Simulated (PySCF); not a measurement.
Geometry relaxation, with input and output: CH3Cl5Si2

System: CH3Cl5Si2, SMILES C[Si](Cl)(Cl)[Si](Cl)(Cl)Cl.
Method: PBE0-D3(BJ)/def2-SVP geometry optimisation from a GFN2-xTB Hessian, gas phase (PySCF 2.14.0).

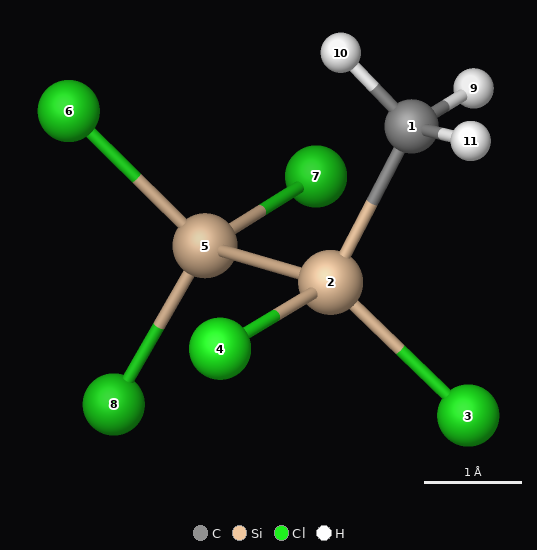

Fig. 1: The starting structure (ball-and-stick view, seen at a tilt; atoms are numbered from 1 in the order of the input). Bond lengths as drawn: Cl–Si 2.02 to 2.03 Å, C–H 1.09 Å, C–Si 1.90 Å and Si–Si 2.34 Å.

## Input
```
{"job": {"kind": "geom", "xc": "PBE0", "basis": "def2-SVP", "d3": "d3bj", "grid": 1, "maxiter": 40}, "charge": 0, "multiplicity": 1}
C     -1.725897     0.349573     0.172515
Si    -0.240000    -0.838157     0.086227
Cl    -0.151740    -1.902122     1.805502
Cl    -0.527389    -2.136101    -1.439812
Si     1.733901     0.373593    -0.230192
Cl     1.626657     1.448479    -1.944605
Cl     1.994983     1.691845     1.286637
Cl     3.397667    -0.772070    -0.333506
H     -1.621535     1.052643     0.994124
H     -1.823434     0.926047    -0.743133
H     -2.657787    -0.191060     0.320279
```

The first line tells a small driver script what to run in PySCF; the rest is the geometry in Å.

Machine: 1 CPU thread, shared host.

Command:
```bash
OMP_NUM_THREADS=1 python <driver script> task.json out
```

## Output
```
step      E/eV     max force
  0    -79408.82570   1.6704
  1    -79408.93331   0.3780
  2    -79408.95259   0.0707
  3    -79408.95317   0.0516
  4    -79408.95311   0.0385
  5    -79408.94649   0.2252
  6    -79408.95258   0.0347
  7    -79408.95000   0.0757
  8    -79408.95220   0.0178
```

## Trajectory as extended XYZ (Å, eV, eV/Å), 9 frames, from step=0 to step=8
```
11
Properties=species:S:1:pos:R:3:forces:R:3 step=0 energy=-79408.82570
C    -1.7259    0.3496    0.1725    0.7690  -0.5380  -0.0480
Si   -0.2400   -0.8382    0.0862   -0.8600   1.4320  -0.0010
Cl   -0.1517   -1.9021    1.8055    0.2030  -0.3730   0.7420
Cl   -0.5274   -2.1361   -1.4398    0.0180  -0.4730  -0.7110
Si    1.7339    0.3736   -0.2302   -0.2580  -0.3470   0.0600
Cl    1.6267    1.4485   -1.9446   -0.2210   0.3090  -0.6210
Cl    1.9950    1.6918    1.2866   -0.0660   0.4020   0.6090
Cl    3.3977   -0.7721   -0.3335    0.4620  -0.5050  -0.0330
H    -1.6215    1.0526    0.9941    0.1870   0.2810   0.4310
H    -1.8234    0.9260   -0.7431    0.0800   0.2140  -0.4960
H    -2.6578   -0.1911    0.3203   -0.3120  -0.4030   0.0660
11
Properties=species:S:1:pos:R:3:forces:R:3 step=1 energy=-79408.93331
C    -1.7327    0.3585    0.1451   -0.1010   0.0210   0.0030
Si   -0.2713   -0.7856    0.1102    0.1810  -0.3110  -0.0210
Cl   -0.0679   -1.8252    1.9032   -0.0880   0.1700  -0.3260
Cl   -0.4331   -2.1432   -1.4625   -0.0060   0.2210   0.2970
Si    1.7353    0.3603   -0.2164   -0.0700   0.1050  -0.0230
Cl    1.5011    1.4969   -1.9342    0.0840  -0.1330   0.2360
Cl    2.0087    1.6278    1.3984    0.0330  -0.1510  -0.2210
Cl    3.3658   -0.8785   -0.4219   -0.1820   0.1920   0.0250
H    -1.6344    1.0785    0.9732    0.0370  -0.0450  -0.0110
H    -1.7975    0.9204   -0.8016    0.0560  -0.0660   0.0410
H    -2.6687   -0.2073    0.2805    0.0550  -0.0030   0.0010
11
Properties=species:S:1:pos:R:3:forces:R:3 step=2 energy=-79408.95259
C    -1.7144    0.3558    0.1823   -0.0600   0.0270   0.0260
Si   -0.2681   -0.7994    0.0785   -0.0360  -0.0390   0.0290
Cl   -0.0836   -1.8975    1.8177    0.0180   0.0270  -0.0370
Cl   -0.4839   -2.0887   -1.5204    0.0040   0.0230   0.0260
Si    1.7143    0.3693   -0.2263    0.0590  -0.0010   0.0000
Cl    1.5770    1.4070   -1.9980   -0.0080   0.0230   0.0070
Cl    1.9238    1.7165    1.3168   -0.0170   0.0050  -0.0140
Cl    3.3632   -0.8449   -0.2813    0.0010  -0.0140  -0.0100
H    -1.5760    1.0616    1.0171    0.0160  -0.0420  -0.0250
H    -1.7985    0.9280   -0.7546    0.0050  -0.0100   0.0050
H    -2.6483   -0.2050    0.3422    0.0180   0.0020  -0.0060
11
Properties=species:S:1:pos:R:3:forces:R:3 step=3 energy=-79408.95317
C    -1.7256    0.3519    0.1727   -0.0010   0.0000   0.0020
Si   -0.2677   -0.7911    0.0880   -0.0120   0.0370   0.0050
Cl   -0.0681   -1.8566    1.8421    0.0090  -0.0150   0.0130
Cl   -0.4808   -2.1041   -1.4871    0.0080  -0.0340  -0.0380
Si    1.7211    0.3695   -0.2303   -0.0190  -0.0140   0.0110
Cl    1.5776    1.4439   -1.9777   -0.0110   0.0150  -0.0370
Cl    1.9536    1.6953    1.3256    0.0140   0.0110   0.0320
Cl    3.3513   -0.8671   -0.3227    0.0050   0.0000  -0.0060
H    -1.6109    1.0398    1.0239   -0.0010   0.0060   0.0040
H    -1.7865    0.9403   -0.7560   -0.0020  -0.0070   0.0090
H    -2.6584   -0.2190    0.2957    0.0100   0.0000   0.0040
11
Properties=species:S:1:pos:R:3:forces:R:3 step=4 energy=-79408.95311
C    -1.7312    0.3510    0.1600    0.0260  -0.0180  -0.0220
Si   -0.2688   -0.7878    0.0931    0.0040   0.0240  -0.0250
Cl   -0.0721   -1.8389    1.8555    0.0010  -0.0180   0.0230
Cl   -0.4612   -2.1183   -1.4725    0.0050  -0.0060  -0.0080
Si    1.7214    0.3723   -0.2226   -0.0100  -0.0040   0.0010
Cl    1.5607    1.4810   -1.9490   -0.0070  -0.0010  -0.0060
Cl    1.9887    1.6644    1.3574    0.0110  -0.0120   0.0050
Cl    3.3406   -0.8762   -0.3619   -0.0090   0.0240  -0.0050
H    -1.6060    1.0670    0.9854   -0.0060   0.0180   0.0240
H    -1.8079    0.9072   -0.7869    0.0010   0.0020   0.0040
H    -2.6587   -0.2191    0.3155   -0.0150  -0.0100   0.0090
11
Properties=species:S:1:pos:R:3:forces:R:3 step=5 energy=-79408.94649
C    -1.7386    0.3505    0.1247    0.0470   0.0120  -0.0580
Si   -0.2697   -0.7843    0.1160    0.0050  -0.0580  -0.0540
Cl   -0.0945   -1.7865    1.9111   -0.0160   0.0030  -0.0050
Cl   -0.4107   -2.1692   -1.4153    0.0000   0.0930   0.0890
Si    1.7198    0.3754   -0.2059    0.1150   0.0820  -0.0050
Cl    1.4861    1.5662   -1.8799    0.0340  -0.0870   0.1420
Cl    2.0855    1.5792    1.4340   -0.0500  -0.1150  -0.1870
Cl    3.3229   -0.8812   -0.4838   -0.1050   0.1250   0.0140
H    -1.6178    1.1049    0.9183   -0.0170  -0.0250  -0.0160
H    -1.8137    0.8639   -0.8484    0.0080  -0.0280   0.0690
H    -2.6640   -0.2163    0.3032   -0.0200  -0.0020   0.0100
11
Properties=species:S:1:pos:R:3:forces:R:3 step=6 energy=-79408.95258
C    -1.7283    0.3533    0.1531    0.0010  -0.0110  -0.0080
Si   -0.2698   -0.7906    0.0995    0.0230  -0.0240  -0.0100
Cl   -0.0867   -1.8351    1.8697   -0.0010   0.0020  -0.0070
Cl   -0.4452   -2.1320   -1.4614   -0.0050   0.0240   0.0240
Si    1.7185    0.3706   -0.2183   -0.0200   0.0200  -0.0170
Cl    1.5303    1.4869   -1.9391   -0.0040  -0.0010   0.0290
Cl    2.0059    1.6444    1.3724    0.0000   0.0020  -0.0050
Cl    3.3433   -0.8629   -0.3888    0.0180  -0.0080  -0.0140
H    -1.6064    1.0728    0.9768    0.0010  -0.0010   0.0090
H    -1.7965    0.9068   -0.7956   -0.0020   0.0030  -0.0050
H    -2.6596   -0.2116    0.3057   -0.0120  -0.0080   0.0030
11
Properties=species:S:1:pos:R:3:forces:R:3 step=7 energy=-79408.95000
C    -1.7246    0.3540    0.1320   -0.0040   0.0070   0.0060
Si   -0.2684   -0.7953    0.1175   -0.0010  -0.0510   0.0000
Cl   -0.1117   -1.8144    1.9067   -0.0010   0.0220  -0.0340
Cl   -0.4225   -2.1616   -1.4251   -0.0030   0.0400   0.0440
Si    1.7160    0.3687   -0.2077    0.0440   0.0330  -0.0310
Cl    1.4724    1.5280   -1.8965    0.0110  -0.0240   0.0710
Cl    2.0514    1.5960    1.4113   -0.0170  -0.0190  -0.0510
Cl    3.3434   -0.8501   -0.4653   -0.0290   0.0310   0.0000
H    -1.6092    1.0916    0.9418    0.0030  -0.0210  -0.0100
H    -1.7812    0.8886   -0.8288    0.0020  -0.0080   0.0070
H    -2.6604   -0.2029    0.2880   -0.0050  -0.0090  -0.0010
11
Properties=species:S:1:pos:R:3:forces:R:3 step=8 energy=-79408.95220
C    -1.7274    0.3525    0.1443    0.0000  -0.0070  -0.0010
Si   -0.2684   -0.7919    0.1077    0.0020  -0.0150  -0.0030
Cl   -0.0952   -1.8236    1.8863    0.0020   0.0030  -0.0070
Cl   -0.4398   -2.1439   -1.4433    0.0020   0.0130   0.0120
Si    1.7182    0.3705   -0.2151    0.0090   0.0080  -0.0030
Cl    1.5098    1.5057   -1.9204   -0.0050   0.0030   0.0150
Cl    2.0265    1.6268    1.3856   -0.0040  -0.0080  -0.0120
Cl    3.3421   -0.8604   -0.4216   -0.0010   0.0110  -0.0080
H    -1.6127    1.0751    0.9666    0.0000  -0.0010   0.0060
H    -1.7869    0.9029   -0.8070   -0.0010   0.0000  -0.0020
H    -2.6608   -0.2111    0.2907   -0.0040  -0.0070   0.0030
```

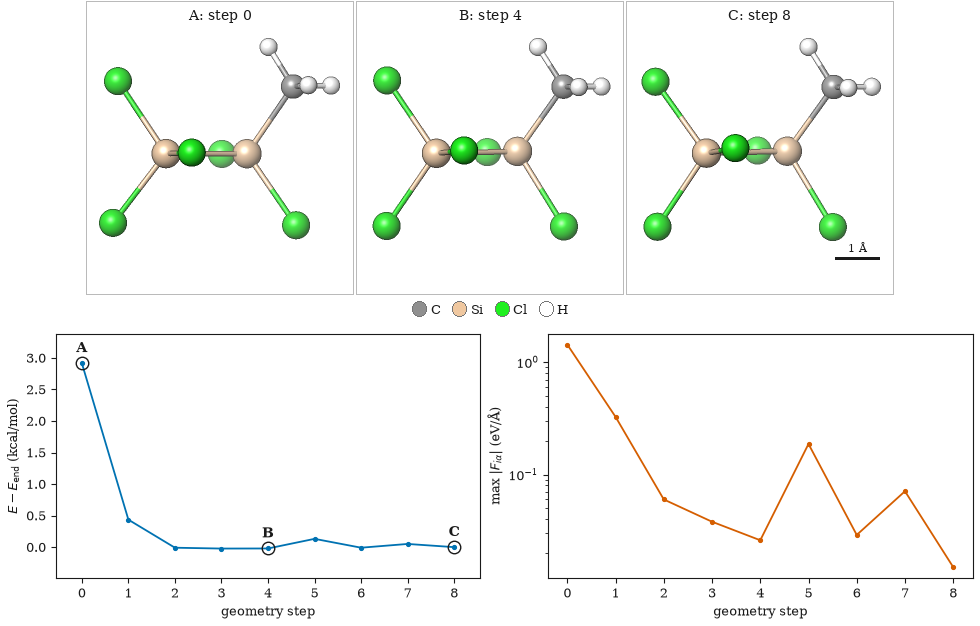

Fig. 2: Frames of the relaxation (ball-and-stick view, seen at a tilt) above the curves, on which the letters mark them (steps are counted from 0).

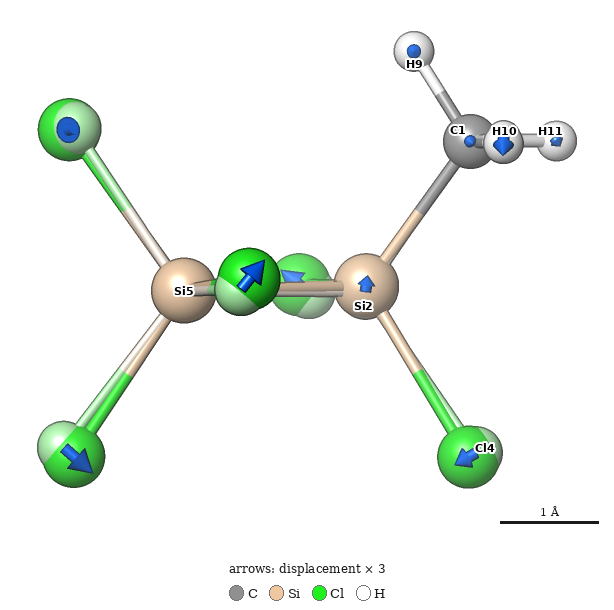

Fig. 3: Start (faint) and end (solid) with the displacements as blue arrows, magnified 3 times (ball-and-stick view, seen at a tilt). The two geometries are laid on each other by the best rigid fit. The largest moves after the best rigid fit, 0.14 Å, are those of Cl6 and Cl8. Largest moves by element: Cl 0.14 Å, H 0.08 Å, Si 0.06 Å, C 0.03 Å. Among the contacts that change: C1–Si2 1.904 → 1.855 Å, Si2–Cl3 2.024 → 2.063 Å, Si5–Cl6 2.026 → 2.059 Å, Si5–Cl8 2.023 → 2.048 Å. Among the angles that change: Cl3–Si2–Si5 110.5° → 107.3°, Si2–Si5–Cl6 110.2° → 107.7°, C1–Si2–Cl3 108.9° → 110.9°. The energy falls by 2.92 kcal/mol in 8 geometry steps. The largest force component goes from 1.4 to 0.015 eV/Å. (Atoms are counted from 1 in the order of the input.)

## Summary

| quantity | value |
| --- | --- |
| outcome | converged |
| total energy | −2918.225192 hartree |
| wall time | 2.9 min |
| peak memory | 0.71 GiB |

Hardware used: one thread of Arm Neoverse V1. The machine was shared with other jobs.
